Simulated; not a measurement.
**CH$_{6}$InNS: density, localisation and related maps**

```yaml
atoms:
  - { symbol: In, position_ang: [-0.2392, 0.0301, -0.1756] }
  - { symbol: N, position_ang: [1.1520, -0.8793, -1.3189] }
  - { symbol: S, position_ang: [-2.3132, 0.4066, -1.3174] }
  - { symbol: H, position_ang: [-1.8712, -0.0976, -2.4813] }
  - { symbol: C, position_ang: [-0.0071, 0.4920, 1.8972] }
  - { symbol: H, position_ang: [1.0725, -0.8437, -2.3235] }
  - { symbol: H, position_ang: [2.1236, -0.8385, -1.0516] }
  - { symbol: H, position_ang: [-0.8325, 0.0608, 2.4638] }
  - { symbol: H, position_ang: [-0.0205, 1.5740, 2.0337] }
  - { symbol: H, position_ang: [0.9357, 0.0957, 2.2735] }
```

The reactant side of a reaction path; geometry: PBE0-D4/def2-TZVP; core potentials replace the inner electrons of In.

Method: RKS PBE0-D4/def2-TZVPP.

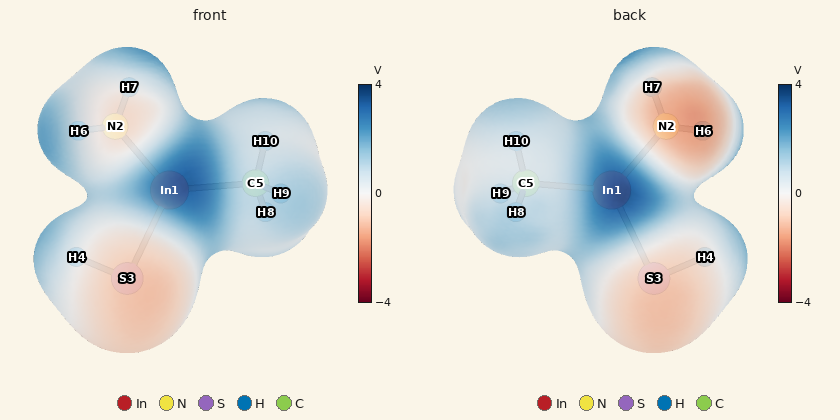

Figure 1. The electrostatic potential painted on the density surface at 0.004 e/bohr³, seen from the front and from behind; red is negative and blue positive.

> Where is the surface potential most negative and most positive?

The most negative region (about −1.7 V, or −39 kcal/mol for a unit charge) lies over N2, the most positive (about +3.3 V, or +76 kcal/mol for a unit charge) over In1. N2 is a likely acceptor of a hydrogen bond.

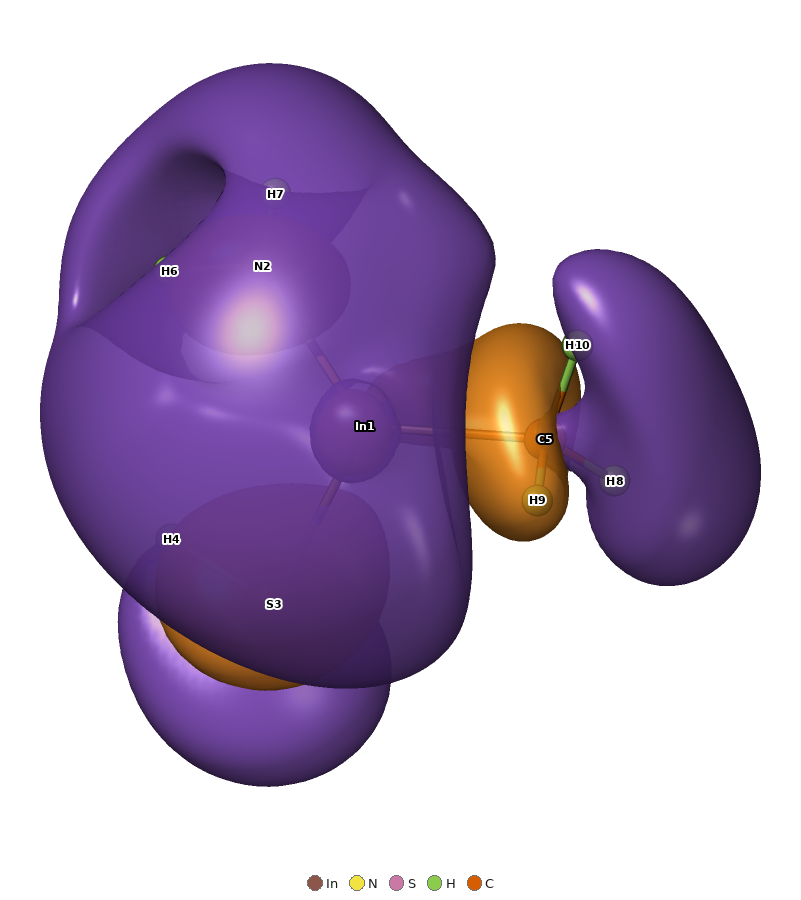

Figure 2. The LUMO at ±0.04 Å⁻³ᐟ² (orange and purple are the two phases), seen at a tilt.

> Describe this orbital and give its energy.

It lies mainly on In1 (about 55 %), S3 (about 15 %), N2 (about 10 %) and C5 (about 10 %). Its energy is −0.66 eV.

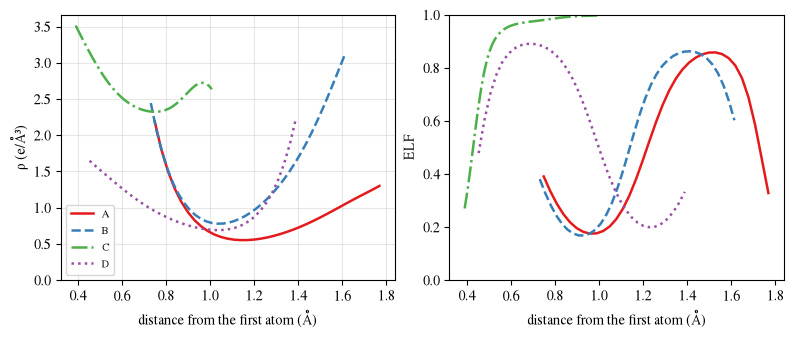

Figure 3. Electron density and electron localisation function along straight lines between neighbouring atoms. The curves leave out the atomic cores.

> Which curve belongs to which contact (C–In, In–N, In–S and N–H)? The first atom named is at distance zero.

Curve A: In–S (2.40 Å): the density is about 0.56 e/Å³ at the midpoint; the ELF peaks at about 0.85 in the valence shell of S, 0.9 Å from its nucleus, and drops to about 0.20 between the two atoms. Curve B: In–N (2.02 Å): the density is about 0.79 e/Å³ at the midpoint; the ELF peaks at about 0.85 in the valence shell of N, 0.6 Å from its nucleus, and drops to about 0.15 between the two atoms. Curve C: N–H (1.01 Å): the density is about 2.9 e/Å³ at the midpoint; the ELF climbs to about 1 towards the hydrogen, as it does in any bond to H (an ordinary covalent bond to hydrogen). Curve D: C–In (2.14 Å): ρ at the midpoint is about 0.69 e/Å³; the ELF peaks at about 0.90 in the valence shell of C, 0.7 Å from its nucleus, and drops to about 0.20 between the two atoms.

The PBE0-D4/def2-TZVPP run behind this (10 atoms in its input) took 3 s on 4 threads of Arm Neoverse V1. Command: `dft run in.yaml --threads 4 --pin off --events-out ev --progress --plain --max-ram 9574MiB`. The host was shared, so the time is rough. The program was a development build.
